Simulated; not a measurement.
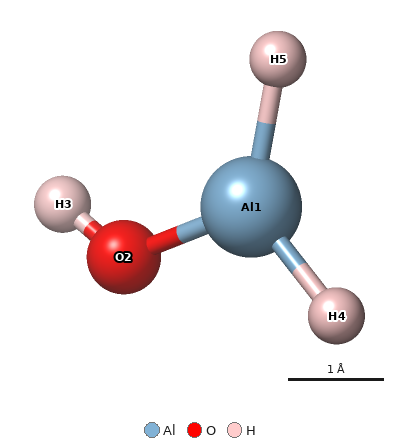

Fig. 1: The input geometry (ball-and-stick view, seen at an oblique angle; atoms are numbered from 1 in the order of the input). Sticks mark near contacts.

# Run report: AlH$_{3}$O, molecular dynamics (part 1 of 4)

The run: molecular dynamics of AlH$_{3}$O. Method and program: RKS PBE0-D4/def2-SVP.

It belongs to a series of runs on one base structure; here: dynamics from the start. Figures and captions count atoms from 1; the log counts them from 0 in places.

**Input file**
```yaml
crystal:
  periodic: [false, false, false]
  atoms:
    - { symbol: Al, position_ang: [-0.035148, -0.024127, -0.030381] }
    - { symbol: O, position_ang: [-0.047878, -0.124477, 1.670494] }
    - { symbol: H, position_ang: [-0.823618, -0.172926, 2.23134] }
    - { symbol: H, position_ang: [1.398057, 0.047046, -0.693113] }
    - { symbol: H, position_ang: [-1.400914, -0.006917, -0.841239] }
basis:
  gaussian: { orbitals: def2-SVP }
hamiltonian:
  xc: pbe0
  dispersion: d4
md:
  timestep: 1.0
  n_steps: 100
  ensemble: nvt_nose_hoover
  temperature: 500.0
  initial_velocities: maxwell_boltzmann
  seed: 860487
  nose_hoover: { tau: 20.0, chain_length: 1 }
  temperature_schedule:
    - { n_steps: 25, end_temperature: 500.0 }
    - { n_steps: 75, end_temperature: 1000.0 }
```

Run as:
```bash
dft run input.yaml --threads 1 --pin off --max-ram 2048MiB --backend cpu --events-out ev --progress --plain --runs-dir out
```

**What the program printed**
```
Engine: dft, aarch64-unknown-linux-gnu
Functional definition: PBE0
  parameter a = 0.25
  parameter kappa = 0.804
  parameter beta = 0.06672455060314922
  exchange = (1 - a)*pbe_x(kappa = kappa, mu = beta*pi^2/3) + a*exact_x
  correlation = pbe_c(beta = beta)
472 factors; integrals over basis functions are off by at most 4.1e-4 eV
mean field evaluation 1: about -8679.9411 eV, gradient 5.0e1 eV
mean field evaluation 2: about -8663.4499 eV, gradient 1.0e2 eV
mean field evaluation 4: about -8684.5090 eV, gradient 9.1e-1 eV
mean field evaluation 8: about -8684.5120 eV, gradient 3.5e-3 eV
mean field -8684.51195714 eV, -319.1499278513 hartree, gradient 1.3e-5 eV, S^2 0.000000; 0 other end points of the search recorded, 0 dependent functions left out
the calculation of the forces begins
reference -8684.51198259 eV, -319.1499287866 hartree; 12, 12 occupied and 35, 35 virtual orbitals, 472 factors
md step     0: t =     0.00 fs  T =   500.0 K (target 500.0 K)  F+E_penalty+E_count = -8684.55082848 eV  E_kin = 0.193890 eV  conserved = -8684.35693848 eV  (20 SCF iters)
these checks for a lower state are left out or cut short: starts, cluster_reference, orbital_swaps, neighbouring_geometries, increment
472 factors; integrals over basis functions are off by at most 4.1e-4 eV
mean field evaluation 16: about -8684.4878 eV, gradient 2.0e-2 eV
mean field -8684.48778602 eV, -319.1490395791 hartree, gradient 1.7e-5 eV, S^2 0.000000; 0 other end points of the search recorded, 0 dependent functions left out
the calculation of the forces begins
reference -8684.48781145 eV, -319.1490405135 hartree; 12, 12 occupied and 35, 35 virtual orbitals, 472 factors
md step     1: t =     1.00 fs  T =   445.2 K (target 500.0 K)  F+E_penalty+E_count = -8684.52664476 eV  E_kin = 0.172644 eV  conserved = -8684.35401286 eV  (20 SCF iters, 3 dispersion substeps)
[... from here on the SCF iterations and repeated set-up lines of each step are left out, up to the last step ...]
md step     2: t =     2.00 fs  T =   384.1 K (target 500.0 K)  F+E_penalty+E_count = -8684.49928181 eV  E_kin = 0.148948 eV  conserved = -8684.35044367 eV  (21 SCF iters, 3 dispersion substeps)
md step     3: t =     3.00 fs  T =   411.0 K (target 500.0 K)  F+E_penalty+E_count = -8684.51390625 eV  E_kin = 0.159391 eV  conserved = -8684.35488383 eV  (22 SCF iters, 3 dispersion substeps)
md step     4: t =     4.00 fs  T =   408.3 K (target 500.0 K)  F+E_penalty+E_count = -8684.51404822 eV  E_kin = 0.158347 eV  conserved = -8684.35648323 eV  (22 SCF iters, 3 dispersion substeps)
md step     5: t =     5.00 fs  T =   312.4 K (target 500.0 K)  F+E_penalty+E_count = -8684.47294191 eV  E_kin = 0.121128 eV  conserved = -8684.35309693 eV  (22 SCF iters, 3 dispersion substeps)
md step     6: t =     6.00 fs  T =   223.8 K (target 500.0 K)  F+E_penalty+E_count = -8684.43595547 eV  E_kin = 0.086777 eV  conserved = -8684.35102317 eV  (22 SCF iters, 3 dispersion substeps)
md step     7: t =     7.00 fs  T =   216.2 K (target 500.0 K)  F+E_penalty+E_count = -8684.43401876 eV  E_kin = 0.083820 eV  conserved = -8684.35273845 eV  (20 SCF iters, 3 dispersion substeps)
md step     8: t =     8.00 fs  T =   229.5 K (target 500.0 K)  F+E_penalty+E_count = -8684.44160100 eV  E_kin = 0.089014 eV  conserved = -8684.35607686 eV  (21 SCF iters, 3 dispersion substeps)
md step     9: t =     9.00 fs  T =   161.7 K (target 500.0 K)  F+E_penalty+E_count = -8684.41304075 eV  E_kin = 0.062716 eV  conserved = -8684.35485031 eV  (21 SCF iters, 3 dispersion substeps)
md step    10: t =    10.00 fs  T =    65.3 K (target 500.0 K)  F+E_penalty+E_count = -8684.36998867 eV  E_kin = 0.025315 eV  conserved = -8684.34993899 eV  (21 SCF iters, 3 dispersion substeps)
md step    11: t =    11.00 fs  T =    75.1 K (target 500.0 K)  F+E_penalty+E_count = -8684.37606157 eV  E_kin = 0.029120 eV  conserved = -8684.35279142 eV  (22 SCF iters, 3 dispersion substeps)
md step    12: t =    12.00 fs  T =   118.7 K (target 500.0 K)  F+E_penalty+E_count = -8684.39550564 eV  E_kin = 0.046039 eV  conserved = -8684.35628512 eV  (21 SCF iters, 3 dispersion substeps)
md step    13: t =    13.00 fs  T =    79.5 K (target 500.0 K)  F+E_penalty+E_count = -8684.37646323 eV  E_kin = 0.030839 eV  conserved = -8684.35357216 eV  (22 SCF iters, 3 dispersion substeps)
md step    14: t =    14.00 fs  T =    23.4 K (target 500.0 K)  F+E_penalty+E_count = -8684.35099431 eV  E_kin = 0.009074 eV  conserved = -8684.35053228 eV  (20 SCF iters, 3 dispersion substeps)
md step    15: t =    15.00 fs  T =    55.1 K (target 500.0 K)  F+E_penalty+E_count = -8684.36336882 eV  E_kin = 0.021371 eV  conserved = -8684.35119892 eV  (19 SCF iters, 3 dispersion substeps)
md step    16: t =    16.00 fs  T =   154.7 K (target 500.0 K)  F+E_penalty+E_count = -8684.40395396 eV  E_kin = 0.059988 eV  conserved = -8684.35491768 eV  (21 SCF iters, 3 dispersion substeps)
md step    17: t =    17.00 fs  T =   199.1 K (target 500.0 K)  F+E_penalty+E_count = -8684.41901966 eV  E_kin = 0.077213 eV  conserved = -8684.35593613 eV  (21 SCF iters, 3 dispersion substeps)
md step    18: t =    18.00 fs  T =   170.2 K (target 500.0 K)  F+E_penalty+E_count = -8684.39856751 eV  E_kin = 0.066016 eV  conserved = -8684.35021713 eV  (20 SCF iters, 3 dispersion substeps)
md step    19: t =    19.00 fs  T =   229.7 K (target 500.0 K)  F+E_penalty+E_count = -8684.41786929 eV  E_kin = 0.089072 eV  conserved = -8684.35054086 eV  (21 SCF iters, 3 dispersion substeps)
md step    20: t =    20.00 fs  T =   373.1 K (target 500.0 K)  F+E_penalty+E_count = -8684.47289126 eV  E_kin = 0.144680 eV  conserved = -8684.35639807 eV  (22 SCF iters, 3 dispersion substeps)
md step    21: t =    21.00 fs  T =   424.6 K (target 500.0 K)  F+E_penalty+E_count = -8684.48243152 eV  E_kin = 0.164668 eV  conserved = -8684.35469790 eV  (21 SCF iters, 3 dispersion substeps)
md step    22: t =    22.00 fs  T =   398.7 K (target 500.0 K)  F+E_penalty+E_count = -8684.45880648 eV  E_kin = 0.154599 eV  conserved = -8684.35031375 eV  (22 SCF iters, 3 dispersion substeps)
md step    23: t =    23.00 fs  T =   436.1 K (target 500.0 K)  F+E_penalty+E_count = -8684.46320140 eV  E_kin = 0.169120 eV  conserved = -8684.34963090 eV  (20 SCF iters, 3 dispersion substeps)
md step    24: t =    24.00 fs  T =   566.7 K (target 500.0 K)  F+E_penalty+E_count = -8684.50631465 eV  E_kin = 0.219774 eV  conserved = -8684.35352273 eV  (21 SCF iters, 3 dispersion substeps)
md step    25: t =    25.00 fs  T =   653.7 K (target 500.0 K)  F+E_penalty+E_count = -8684.52965765 eV  E_kin = 0.253483 eV  conserved = -8684.35693442 eV  (20 SCF iters, 3 dispersion substeps)
md step    26: t =    26.00 fs  T =   598.9 K (target 503.3 K)  F+E_penalty+E_count = -8684.48859363 eV  E_kin = 0.232225 eV  conserved = -8684.35097482 eV  (20 SCF iters, 3 dispersion substeps)
md step    27: t =    27.00 fs  T =   579.0 K (target 510.0 K)  F+E_penalty+E_count = -8684.46441634 eV  E_kin = 0.224526 eV  conserved = -8684.34729083 eV  (20 SCF iters, 3 dispersion substeps)
md step    28: t =    28.00 fs  T =   689.3 K (target 516.7 K)  F+E_penalty+E_count = -8684.50185816 eV  E_kin = 0.267307 eV  conserved = -8684.35550652 eV  (22 SCF iters, 3 dispersion substeps)
md step    29: t =    29.00 fs  T =   706.8 K (target 523.3 K)  F+E_penalty+E_count = -8684.49388331 eV  E_kin = 0.274081 eV  conserved = -8684.35529049 eV  (22 SCF iters, 3 dispersion substeps)
md step    30: t =    30.00 fs  T =   584.6 K (target 530.0 K)  F+E_penalty+E_count = -8684.42746860 eV  E_kin = 0.226702 eV  conserved = -8684.34933400 eV  (22 SCF iters, 3 dispersion substeps)
md step    31: t =    31.00 fs  T =   503.4 K (target 536.7 K)  F+E_penalty+E_count = -8684.38291982 eV  E_kin = 0.195201 eV  conserved = -8684.34718377 eV  (20 SCF iters, 3 dispersion substeps)
md step    32: t =    32.00 fs  T =   546.8 K (target 543.3 K)  F+E_penalty+E_count = -8684.39313173 eV  E_kin = 0.212037 eV  conserved = -8684.35110086 eV  (22 SCF iters, 3 dispersion substeps)
md step    33: t =    33.00 fs  T =   575.5 K (target 550.0 K)  F+E_penalty+E_count = -8684.39855773 eV  E_kin = 0.223158 eV  conserved = -8684.35667765 eV  (22 SCF iters, 3 dispersion substeps)
md step    34: t =    34.00 fs  T =   425.2 K (target 556.7 K)  F+E_penalty+E_count = -8684.32469506 eV  E_kin = 0.164896 eV  conserved = -8684.35114479 eV  (20 SCF iters, 3 dispersion substeps)
md step    35: t =    35.00 fs  T =   281.1 K (target 563.3 K)  F+E_penalty+E_count = -8684.25365294 eV  E_kin = 0.109003 eV  conserved = -8684.34326026 eV  (21 SCF iters, 3 dispersion substeps)
md step    36: t =    36.00 fs  T =   342.7 K (target 570.0 K)  F+E_penalty+E_count = -8684.28129740 eV  E_kin = 0.132888 eV  conserved = -8684.35370287 eV  (21 SCF iters, 3 dispersion substeps)
md step    37: t =    37.00 fs  T =   348.0 K (target 576.7 K)  F+E_penalty+E_count = -8684.27693954 eV  E_kin = 0.134934 eV  conserved = -8684.35497894 eV  (22 SCF iters, 3 dispersion substeps)
md step    38: t =    38.00 fs  T =   187.2 K (target 583.3 K)  F+E_penalty+E_count = -8684.20076615 eV  E_kin = 0.072578 eV  conserved = -8684.34734426 eV  (22 SCF iters, 3 dispersion substeps)
md step    39: t =    39.00 fs  T =    80.1 K (target 590.0 K)  F+E_penalty+E_count = -8684.15259298 eV  E_kin = 0.031044 eV  conserved = -8684.34396156 eV  (22 SCF iters, 3 dispersion substeps)
md step    40: t =    40.00 fs  T =   160.6 K (target 596.7 K)  F+E_penalty+E_count = -8684.18493520 eV  E_kin = 0.062289 eV  conserved = -8684.34818276 eV  (21 SCF iters, 3 dispersion substeps)
md step    41: t =    41.00 fs  T =   281.8 K (target 603.3 K)  F+E_penalty+E_count = -8684.23367310 eV  E_kin = 0.109263 eV  conserved = -8684.35599351 eV  (22 SCF iters, 3 dispersion substeps)
md step    42: t =    42.00 fs  T =   204.8 K (target 610.0 K)  F+E_penalty+E_count = -8684.19155235 eV  E_kin = 0.079416 eV  conserved = -8684.35066291 eV  (21 SCF iters, 3 dispersion substeps)
md step    43: t =    43.00 fs  T =   124.3 K (target 616.7 K)  F+E_penalty+E_count = -8684.14304347 eV  E_kin = 0.048209 eV  conserved = -8684.33827195 eV  (21 SCF iters, 3 dispersion substeps)
md step    44: t =    44.00 fs  T =   347.3 K (target 623.3 K)  F+E_penalty+E_count = -8684.23644490 eV  E_kin = 0.134682 eV  conserved = -8684.35252770 eV  (21 SCF iters, 3 dispersion substeps)
md step    45: t =    45.00 fs  T =   534.3 K (target 630.0 K)  F+E_penalty+E_count = -8684.29698426 eV  E_kin = 0.207209 eV  conserved = -8684.35465047 eV  (21 SCF iters, 3 dispersion substeps)
md step    46: t =    46.00 fs  T =   502.4 K (target 636.7 K)  F+E_penalty+E_count = -8684.25758975 eV  E_kin = 0.194833 eV  conserved = -8684.34449281 eV  (21 SCF iters, 3 dispersion substeps)
md step    47: t =    47.00 fs  T =   528.9 K (target 643.3 K)  F+E_penalty+E_count = -8684.24634214 eV  E_kin = 0.205100 eV  conserved = -8684.33993622 eV  (21 SCF iters, 3 dispersion substeps)
md step    48: t =    48.00 fs  T =   801.3 K (target 650.0 K)  F+E_penalty+E_count = -8684.33481384 eV  E_kin = 0.310737 eV  conserved = -8684.34473609 eV  (21 SCF iters, 3 dispersion substeps)
md step    49: t =    49.00 fs  T =  1148.9 K (target 656.7 K)  F+E_penalty+E_count = -8684.44865422 eV  E_kin = 0.445523 eV  conserved = -8684.35553542 eV  (21 SCF iters, 3 dispersion substeps)
md step    50: t =    50.00 fs  T =  1214.8 K (target 663.3 K)  F+E_penalty+E_count = -8684.43313604 eV  E_kin = 0.471089 eV  conserved = -8684.35152315 eV  (20 SCF iters, 3 dispersion substeps)
md step    51: t =    51.00 fs  T =  1176.1 K (target 670.0 K)  F+E_penalty+E_count = -8684.36278170 eV  E_kin = 0.456077 eV  conserved = -8684.33186638 eV  (21 SCF iters, 3 dispersion substeps)
md step    52: t =    52.00 fs  T =  1495.0 K (target 676.7 K)  F+E_penalty+E_count = -8684.46785964 eV  E_kin = 0.579729 eV  conserved = -8684.35088097 eV  (20 SCF iters, 3 dispersion substeps)
md step    53: t =    53.00 fs  T =  1732.5 K (target 683.3 K)  F+E_penalty+E_count = -8684.52233054 eV  E_kin = 0.671815 eV  conserved = -8684.35505242 eV  (20 SCF iters, 3 dispersion substeps)
md step    54: t =    54.00 fs  T =  1590.7 K (target 690.0 K)  F+E_penalty+E_count = -8684.41591879 eV  E_kin = 0.616826 eV  conserved = -8684.34217008 eV  (21 SCF iters, 3 dispersion substeps)
md step    55: t =    55.00 fs  T =  1412.0 K (target 696.7 K)  F+E_penalty+E_count = -8684.30902129 eV  E_kin = 0.547536 eV  conserved = -8684.33562970 eV  (21 SCF iters, 3 dispersion substeps)
md step    56: t =    56.00 fs  T =  1461.1 K (target 703.3 K)  F+E_penalty+E_count = -8684.30454015 eV  E_kin = 0.566587 eV  conserved = -8684.33878152 eV  (22 SCF iters, 3 dispersion substeps)
md step    57: t =    57.00 fs  T =  1620.7 K (target 710.0 K)  F+E_penalty+E_count = -8684.35254600 eV  E_kin = 0.628458 eV  conserved = -8684.35024867 eV  (21 SCF iters, 3 dispersion substeps)
md step    58: t =    58.00 fs  T =  1488.9 K (target 716.7 K)  F+E_penalty+E_count = -8684.28356081 eV  E_kin = 0.577377 eV  conserved = -8684.35432506 eV  (20 SCF iters, 3 dispersion substeps)
md step    59: t =    59.00 fs  T =  1062.1 K (target 723.3 K)  F+E_penalty+E_count = -8684.07753124 eV  E_kin = 0.411856 eV  conserved = -8684.32938650 eV  (21 SCF iters, 3 dispersion substeps)
md step    60: t =    60.00 fs  T =   991.8 K (target 730.0 K)  F+E_penalty+E_count = -8684.04858739 eV  E_kin = 0.384591 eV  conserved = -8684.33912435 eV  (21 SCF iters, 3 dispersion substeps)
md step    61: t =    61.00 fs  T =  1083.3 K (target 736.7 K)  F+E_penalty+E_count = -8684.08881377 eV  E_kin = 0.420087 eV  conserved = -8684.35460264 eV  (21 SCF iters, 3 dispersion substeps)
md step    62: t =    62.00 fs  T =   804.4 K (target 743.3 K)  F+E_penalty+E_count = -8683.95992738 eV  E_kin = 0.311925 eV  conserved = -8684.34295717 eV  (21 SCF iters, 3 dispersion substeps)
md step    63: t =    63.00 fs  T =   401.6 K (target 750.0 K)  F+E_penalty+E_count = -8683.78823824 eV  E_kin = 0.155749 eV  conserved = -8684.33315011 eV  (21 SCF iters, 3 dispersion substeps)
md step    64: t =    64.00 fs  T =   242.7 K (target 756.7 K)  F+E_penalty+E_count = -8683.72246638 eV  E_kin = 0.094098 eV  conserved = -8684.33232983 eV  (22 SCF iters, 3 dispersion substeps)
md step    65: t =    65.00 fs  T =   371.4 K (target 763.3 K)  F+E_penalty+E_count = -8683.77704304 eV  E_kin = 0.144026 eV  conserved = -8684.34053064 eV  (22 SCF iters, 3 dispersion substeps)
md step    66: t =    66.00 fs  T =   473.6 K (target 770.0 K)  F+E_penalty+E_count = -8683.82371472 eV  E_kin = 0.183636 eV  conserved = -8684.35289434 eV  (21 SCF iters, 3 dispersion substeps)
md step    67: t =    67.00 fs  T =   220.8 K (target 776.7 K)  F+E_penalty+E_count = -8683.70855468 eV  E_kin = 0.085637 eV  conserved = -8684.34036466 eV  (21 SCF iters, 3 dispersion substeps)
md step    68: t =    68.00 fs  T =    95.9 K (target 783.3 K)  F+E_penalty+E_count = -8683.63909882 eV  E_kin = 0.037204 eV  conserved = -8684.32166098 eV  (21 SCF iters, 3 dispersion substeps)
md step    69: t =    69.00 fs  T =   527.4 K (target 790.0 K)  F+E_penalty+E_count = -8683.82984170 eV  E_kin = 0.204503 eV  conserved = -8684.35020506 eV  (21 SCF iters, 3 dispersion substeps)
md step    70: t =    70.00 fs  T =   812.7 K (target 796.7 K)  F+E_penalty+E_count = -8683.92752043 eV  E_kin = 0.315132 eV  conserved = -8684.34861581 eV  (21 SCF iters, 3 dispersion substeps)
md step    71: t =    71.00 fs  T =   763.6 K (target 803.3 K)  F+E_penalty+E_count = -8683.88094570 eV  E_kin = 0.296108 eV  conserved = -8684.33450876 eV  (21 SCF iters, 3 dispersion substeps)
md step    72: t =    72.00 fs  T =   805.9 K (target 810.0 K)  F+E_penalty+E_count = -8683.87816666 eV  E_kin = 0.312493 eV  conserved = -8684.32878222 eV  (22 SCF iters, 3 dispersion substeps)
md step    73: t =    73.00 fs  T =  1186.0 K (target 816.7 K)  F+E_penalty+E_count = -8684.01252037 eV  E_kin = 0.459905 eV  conserved = -8684.33264922 eV  (22 SCF iters, 3 dispersion substeps)
md step    74: t =    74.00 fs  T =  1748.6 K (target 823.3 K)  F+E_penalty+E_count = -8684.22119706 eV  E_kin = 0.678087 eV  conserved = -8684.34667469 eV  (21 SCF iters, 3 dispersion substeps)
md step    75: t =    75.00 fs  T =  1983.5 K (target 830.0 K)  F+E_penalty+E_count = -8684.29472163 eV  E_kin = 0.769171 eV  conserved = -8684.35530375 eV  (21 SCF iters, 3 dispersion substeps)
md step    76: t =    76.00 fs  T =  1811.5 K (target 836.7 K)  F+E_penalty+E_count = -8684.17232967 eV  E_kin = 0.702461 eV  conserved = -8684.32154083 eV  (20 SCF iters, 5 dispersion substeps)
md step    77: t =    77.00 fs  T =  2103.7 K (target 843.3 K)  F+E_penalty+E_count = -8684.28142176 eV  E_kin = 0.815772 eV  conserved = -8684.33511261 eV  (21 SCF iters, 5 dispersion substeps)
md step    78: t =    78.00 fs  T =  2575.2 K (target 850.0 K)  F+E_penalty+E_count = -8684.47178128 eV  E_kin = 0.998625 eV  conserved = -8684.35694039 eV  (21 SCF iters, 5 dispersion substeps)
md step    79: t =    79.00 fs  T =  2464.8 K (target 856.7 K)  F+E_penalty+E_count = -8684.40632140 eV  E_kin = 0.955792 eV  conserved = -8684.34055920 eV  (21 SCF iters, 5 dispersion substeps)
md step    80: t =    80.00 fs  T =  2134.6 K (target 863.3 K)  F+E_penalty+E_count = -8684.26853840 eV  E_kin = 0.827744 eV  conserved = -8684.32841631 eV  (21 SCF iters, 5 dispersion substeps)
md step    81: t =    81.00 fs  T =  2059.3 K (target 870.0 K)  F+E_penalty+E_count = -8684.24731947 eV  E_kin = 0.798565 eV  conserved = -8684.32797802 eV  (22 SCF iters, 5 dispersion substeps)
md step    82: t =    82.00 fs  T =  2251.4 K (target 876.7 K)  F+E_penalty+E_count = -8684.34830349 eV  E_kin = 0.873050 eV  conserved = -8684.33990301 eV  (21 SCF iters, 5 dispersion substeps)
md step    83: t =    83.00 fs  T =  2244.1 K (target 883.3 K)  F+E_penalty+E_count = -8684.38532299 eV  E_kin = 0.870210 eV  conserved = -8684.35796109 eV  (21 SCF iters, 5 dispersion substeps)
md step    84: t =    84.00 fs  T =  1655.3 K (target 890.0 K)  F+E_penalty+E_count = -8684.15947657 eV  E_kin = 0.641904 eV  conserved = -8684.33622763 eV  (20 SCF iters, 5 dispersion substeps)
md step    85: t =    85.00 fs  T =  1277.1 K (target 896.7 K)  F+E_penalty+E_count = -8684.01878120 eV  E_kin = 0.495222 eV  conserved = -8684.32145108 eV  (21 SCF iters, 5 dispersion substeps)
```

Time and hardware: the PBE0-D4/def2-SVP dynamics run behind this (5 atoms in its input) needed 77 s of wall time on one thread of Arm Neoverse V2, with a peak memory of 0.085 GiB. The host was shared with other jobs. The program was a development build.
